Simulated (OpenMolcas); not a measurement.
**Si2 (disilicon), step by step**

Aim: a single-point energy (UHF/STO-3G), then a single-point energy (CASSCF(4,4)/STO-3G), then the energy (CASPT2(4,4)/STO-3G), then the energy (SC-NEVPT2(4,4)/STO-3G), then the energy (MRCI(4,4)/STO-3G) of Si2 (disilicon). 

The calculation is run with OpenMolcas 26.06.

3 further runs of the same task are left out: 1 that didn't finish, 2 set aside as unsound or not needed.

## 1. The system as given

The species is Si2 (2 atoms), meant as a triplet with charge 0. SMILES: `[Si]=[Si]`. The Si1–Si2 distance was set to 3.805 Å, away from the relaxed value.

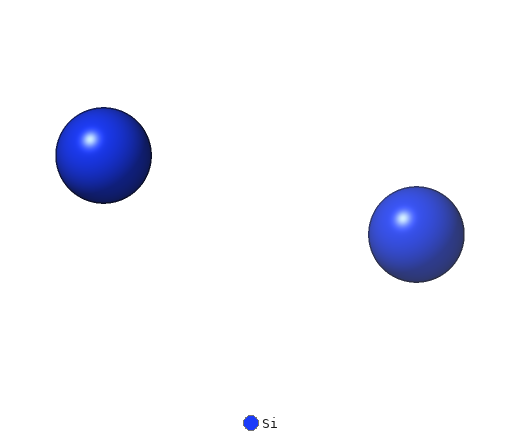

Viewed from a chosen angle; silicon blue.

## 2. The energy at UHF/STO-3G (run 1)

Contents of step1.inp:

```
* Si2 Hartree-Fock

&GATEWAY
  BASLIB=$CurrDir
  COORD
  2
  angstrom
  Si       0.000000       0.000000      -1.630690
  Si       0.000000       0.000000       2.174210
  BASIS=STO-3G
  GROUP=NoSym

&SEWARD

&SCF
  UHF
  SPIN=3
  SCRAMBLE=0.25
  PRORBITALS=1 1
```

The basis set STO-3G is read from a file made from the Basis Set Exchange's data (not shown).

The run is started by

```console
$ export MOLCAS_MEM=1860
$ pymolcas step1.inp > step1.log
```

Standard output:

```text
--- Start Module: gateway ---
[...]
--- Stop Module: gateway /rc=_RC_ALL_IS_WELL_ ---
--- Start Module: seward ---
[...]
      Basis functions           18
--- Stop Module: seward /rc=_RC_ALL_IS_WELL_ ---
--- Start Module: scf ---
[...]
       Convergence after  99 Iterations
[...]
::    Total SCF energy                               -570.9072472110
[...]
      Total spin, S                                     1.3026745473
[...]
      Total electronic charge=   28.000000
      Total            charge=   -0.000000
[...]
      Dipole Moment (debye):
      Origin of the operator (angstrom)=    0.0000    0.0000    0.2718
                   X=  1.6820E-05               Y=  1.5480E-05               Z= -2.6728E-01           Total=  2.6728E-01
      Quadrupole Moment (debye*angstrom):
[...]
--- Stop Module: scf /rc=_RC_ALL_IS_WELL_ ---
[...]
```

Wall time 3.6 s (1 thread of Arm Neoverse V1, shared host); peak memory 0.37 GiB.

## 3. The energy at CASSCF(4,4)/STO-3G (run 2)

Contents of step2.inp:

```
>>> EXPORT MOLCAS_PRINT=2
&GATEWAY
BasLib=$CurrDir
Coord
2
angstrom
Si       0.000000       0.000000      -1.630690
Si       0.000000       0.000000       2.174210
Basis=STO-3G
Group=NoSym
&SEWARD
&RASSCF
FileOrb=$CurrDir/step1.UnaOrb
Spin=3
Nactel=4 0 0
Inactive=12
Ras2=4
OrbListing=Nothing
OrbAppear=Compact
```

The basis set STO-3G is read from a file made from the Basis Set Exchange's data (not shown).

The run is started by

```console
$ export MOLCAS_MEM=1860
$ pymolcas step2.inp > step2.log
```

Standard output:

```text
--- Start Module: gateway ---
[...]
--- Stop Module: gateway /rc=_RC_ALL_IS_WELL_ ---
--- Start Module: seward ---
[...]
      Basis functions           18
--- Stop Module: seward /rc=_RC_ALL_IS_WELL_ ---
--- Start Module: rasscf ---
[...]
      Number of active orbitals                  4
[...]
      Spin quantum number                      1.0
[...]
      Active orbitals                            4
[...]
      Number of CSFs                            15
[...]
      Number of root(s) required                 1
[...]
      Convergence after  7 iterations
[...]
      printout of CI-coefficients larger than  0.05 for root  1
      energy=    -570.934335
      conf/sym  1111     Coeff  Weight
             1  2uu0  -0.51367 0.26386
             4  u20u   0.49677 0.24678
            12  u02u  -0.49674 0.24676
            15  0uu2   0.49253 0.24259
      Natural orbitals and occupation numbers for root  1
      sym 1:   1.021270   1.000020   0.999980   0.978730
      ************************************************************************************************************************
      *                                                    Final results                                                     *
[...]
::    RASSCF root number  1 Total energy:   -570.93433457
[...]
      Total electronic charge=   28.000000
      Total            charge=   -0.000000
[...]
      Dipole Moment (debye):
      Origin of the operator (angstrom)=    0.0000    0.0000    0.2718
                   X=  4.6727E-05               Y=  5.4576E-05               Z= -2.5355E-01           Total=  2.5355E-01
      Quadrupole Moment (debye*angstrom):
[...]
--- Stop Module: rasscf /rc=_RC_ALL_IS_WELL_ ---
[...]
```

It took 1.7 s on 1 thread of Arm Neoverse V1, shared host; peak memory 0.37 GiB.

## 4. The energy at CASPT2(4,4)/STO-3G (run 3)

Contents of step3.input:

```
* Si2 CASPT2
>>> EXPORT MOLCAS_PRINT=2

&GATEWAY
  BasLib
  $CurrDir
  Coord
  2
  angstrom
  Si       0.000000       0.000000      -1.630690
  Si       0.000000       0.000000       2.174210
  Basis
  STO-3G
  Group
  NoSym

&SEWARD

&RASSCF
  FileOrb
  $CurrDir/step2.RasOrb
  Spin
  3
  Nactel
  4 0 0
  Inactive
  12
  Ras2
  4
  OrbListing
  Nothing
  OrbAppear
  Compact

&CASPT2
  Imaginary
  0.1
  Frozen
  10
```

The basis set STO-3G is read from a file made from the Basis Set Exchange's data (not shown).

The run is started by

```console
$ export MOLCAS_MEM=1860
$ pymolcas step3.input > step3.log
```

Standard output:

```text
--- Start Module: gateway ---
[...]
--- Stop Module: gateway /rc=_RC_ALL_IS_WELL_ ---
[...]
      Basis functions           18
[...]
--- Start Module: rasscf ---
[...]
      Number of active orbitals                  4
[...]
      Spin quantum number                      1.0
[...]
      Active orbitals                            4
[...]
      Number of CSFs                            15
[...]
      Number of root(s) required                 1
[...]
      Convergence after  4 iterations
[...]
      printout of CI-coefficients larger than  0.05 for root  1
      energy=    -570.934335
      conf/sym  1111     Coeff  Weight
             1  2uu0  -0.51367 0.26386
             4  u20u   0.49677 0.24678
            12  u02u  -0.49675 0.24676
            15  0uu2   0.49253 0.24259
      Natural orbitals and occupation numbers for root  1
      sym 1:   1.021270   1.000020   0.999980   0.978730
      ************************************************************************************************************************
      *                                                    Final results                                                     *
[...]
::    RASSCF root number  1 Total energy:   -570.93433457
[...]
      Total electronic charge=   28.000000
      Total            charge=   -0.000000
[...]
      Dipole Moment (debye):
      Origin of the operator (angstrom)=    0.0000    0.0000    0.2718
                   X=  4.4128E-05               Y=  5.2414E-05               Z= -2.5356E-01           Total=  2.5356E-01
      Quadrupole Moment (debye*angstrom):
[...]
--- Stop Module: rasscf /rc=_RC_ALL_IS_WELL_ ---
--- Start Module: caspt2 ---
[...]
 ###    WARNING: User changed nr of frozen orbitals.                         ###
 ###############################################################################
[...]
      E2 (Variational):          -0.0147406832
      Total energy:            -570.9490752502
[...]
      Reference weight:           0.98954
[...]
::    CASPT2 Root  1     Total energy:   -570.94907525
[...]
--- Stop Module: caspt2 /rc=_RC_ALL_IS_WELL_ ---
[...]
```

Wall time 1.7 s (1 thread of Arm Neoverse V1, shared host); peak memory 0.37 GiB.

## 5. The energy at SC-NEVPT2(4,4)/STO-3G (run 4)

Contents of step4.inp:

```
>>> EXPORT MOLCAS_PRINT=2
&GATEWAY
BASLIB=$CurrDir
COORD
2
angstrom
Si       0.000000       0.000000      -1.630690
Si       0.000000       0.000000       2.174210
BASIS=STO-3G
GROUP=NoSym
&SEWARD
&RASSCF
FILEORB=$CurrDir/step2.RasOrb
SPIN=3
NACTEL=4 0 0
INACTIVE=12
RAS2=4
ORBLISTING=Nothing
ORBAPPEAR=Compact
&CASPT2
SC-NEVPT2
FROZEN=10
```

The basis set STO-3G is read from a file made from the Basis Set Exchange's data (not shown).

The run is started by

```console
$ export MOLCAS_MEM=1860
$ pymolcas step4.inp > step4.log
```

Standard output:

```text
--- Start Module: gateway ---
[...]
--- Stop Module: gateway /rc=_RC_ALL_IS_WELL_ ---
[...]
      Basis functions           18
[...]
--- Start Module: rasscf ---
[...]
      Number of active orbitals                  4
[...]
      Spin quantum number                      1.0
[...]
      Active orbitals                            4
[...]
      Number of CSFs                            15
[...]
      Number of root(s) required                 1
[...]
      Convergence after  4 iterations
[...]
      printout of CI-coefficients larger than  0.05 for root  1
      energy=    -570.934335
      conf/sym  1111     Coeff  Weight
             1  2uu0  -0.51367 0.26386
             4  u20u   0.49677 0.24678
            12  u02u  -0.49675 0.24676
            15  0uu2   0.49253 0.24259
      Natural orbitals and occupation numbers for root  1
      sym 1:   1.021270   1.000020   0.999980   0.978730
      ************************************************************************************************************************
      *                                                    Final results                                                     *
[...]
::    RASSCF root number  1 Total energy:   -570.93433457
[...]
      Total electronic charge=   28.000000
      Total            charge=   -0.000000
[...]
      Dipole Moment (debye):
      Origin of the operator (angstrom)=    0.0000    0.0000    0.2718
                   X=  4.4128E-05               Y=  5.2414E-05               Z= -2.5356E-01           Total=  2.5356E-01
      Quadrupole Moment (debye*angstrom):
[...]
--- Stop Module: rasscf /rc=_RC_ALL_IS_WELL_ ---
--- Start Module: caspt2 ---
[...]
 ###    WARNING: User changed nr of frozen orbitals.                         ###
 ###############################################################################
[...]
      E2 (Variational):          -0.0147145493
[...]
      E2 (Variational):          -0.0147136672
      Total energy:            -570.9490482342
[...]
      Reference weight:           0.98945
[...]
::    SC-NEVPT2 Root  1     Total energy:   -570.94904823
[...]
--- Stop Module: caspt2 /rc=_RC_ALL_IS_WELL_ ---
[...]
```

Wall time 1.7 s (1 thread of Arm Neoverse V1, shared host); peak memory 0.37 GiB.

## 6. A single-point energy at MRCI(4,4)/STO-3G (run 5)

Contents of step5.inp:

```
&GATEWAY
 BasLib = $CurrDir
 Coord
 2
 angstrom
 Si       0.000000       0.000000      -1.630690
 Si       0.000000       0.000000       2.174210
 Basis = STO-3G
 Group = NoSym

&SEWARD

&RASSCF
 FileOrb = $CurrDir/step2.RasOrb
 Spin = 3
 Nactel = 4 0 0
 Inactive = 12
 Ras2 = 4
 OrbListing = Nothing
 OrbAppear = Compact

&MOTRA
 LumOrb
 Frozen = 10

&GUGA
 Electrons = 8
 Spin = 3
 Inactive = 2
 Active = 4
 CIAll = 1

&MRCI
 SDCI
```

The basis set STO-3G is read from a file made from the Basis Set Exchange's data (not shown).

The run is started by

```console
$ export MOLCAS_MEM=1860
$ pymolcas step5.inp > step5.log
```

Standard output:

```text
--- Start Module: gateway ---
[...]
--- Stop Module: gateway /rc=_RC_ALL_IS_WELL_ ---
[...]
      Basis functions           18
[...]
      Number of active orbitals                  4
[...]
      Spin quantum number                      1.0
[...]
      Active orbitals                            4
[...]
      Number of CSFs                            15
[...]
      Number of root(s) required                 1
[...]
      Convergence after  4 iterations
[...]
      printout of CI-coefficients larger than  0.05 for root  1
      energy=    -570.934335
      conf/sym  1111     Coeff  Weight
             1  2uu0  -0.51367 0.26386
             4  u20u   0.49677 0.24678
            12  u02u  -0.49675 0.24676
            15  0uu2   0.49253 0.24259
      Natural orbitals and occupation numbers for root  1
      sym 1:   1.021270   1.000020   0.999980   0.978730
      ************************************************************************************************************************
      *                                                    Final results                                                     *
[...]
::    RASSCF root number  1 Total energy:   -570.93433457
[...]
      Dipole Moment (debye):
      Origin of the operator (angstrom)=    0.0000    0.0000    0.2718
                   X=  4.4128E-05               Y=  5.2414E-05               Z= -2.5356E-01           Total=  2.5356E-01
      Quadrupole Moment (debye*angstrom):
[...]
      *** WARNING: Default frozen orbitals is overwritten by user input.
      *** Default values:   4
[...]
--- Start Module: guga ---
[...]
--- Stop Module: guga /rc=_RC_ALL_IS_WELL_ ---
--- Start Module: mrci ---
[...]
       (But an ACPF correction will be computed)
       USE THE DEFAULT ACPF G-VALUE GFAC=  0.25000000000000000
[...]
                      CI ENERGY:  -570.96086514
[...]
                ACPF CORRECTION:    -0.00072078
[...]
      Total electronic charge=   28.000000
      Total            charge=   -0.000000
[...]
     ACPF CORRECTION:     -0.00072078
[...]
  CI State   1     Total energy:   -570.96086514     QDav:     -0.00096982     QACPF:     -0.00072078
[...]
--- Stop Module: mrci /rc=_RC_ALL_IS_WELL_ ---
[...]
```

Wall time 1.9 s (1 thread of Arm Neoverse V1, shared host); peak memory 0.37 GiB.

## 7. Summary of results

```
                                                    quantity          value
                             run 1, UHF/STO-3G: total energy  -570.90725 Eh
                            run 1, UHF/STO-3G: dipole moment         0.27 D
       run 1, UHF/STO-3G: HOMO energy (highest over α and β)       -2.84 eV
        run 1, UHF/STO-3G: LUMO energy (lowest over α and β)        6.85 eV
                                     run 1, UHF/STO-3G: ⟨S²⟩          3.000
                     run 2, CASSCF(4,4)/STO-3G: total energy  -570.93433 Eh
   run 2, CASSCF(4,4)/STO-3G: dipole moment (CASSCF density)         0.25 D
                     run 3, CASPT2(4,4)/STO-3G: total energy  -570.94908 Eh
   run 3, CASPT2(4,4)/STO-3G: dipole moment (CASSCF density)         0.25 D
                  run 4, SC-NEVPT2(4,4)/STO-3G: total energy  -570.94905 Eh
run 4, SC-NEVPT2(4,4)/STO-3G: dipole moment (CASSCF density)         0.25 D
                       run 5, MRCI(4,4)/STO-3G: total energy  -570.96087 Eh
     run 5, MRCI(4,4)/STO-3G: dipole moment (CASSCF density)         0.25 D
```

⟨S²⟩ (run 1, UHF/STO-3G) is 3.00 where a pure triplet has 2.00: the reference is spin-contaminated. The shape has a centre of inversion, so the dipole (run 1, UHF/STO-3G) should vanish: the solution has broken the symmetry. The shape has a centre of inversion, so the dipole (run 2, CASSCF(4,4)/STO-3G) should vanish: the solution has broken the symmetry. The shape has a centre of inversion, so the dipole (run 3, CASPT2(4,4)/STO-3G) should vanish: the solution has broken the symmetry. The shape has a centre of inversion, so the dipole (run 4, SC-NEVPT2(4,4)/STO-3G) should vanish: the solution has broken the symmetry. The shape has a centre of inversion, so the dipole (run 5, MRCI(4,4)/STO-3G) should vanish: the solution has broken the symmetry.
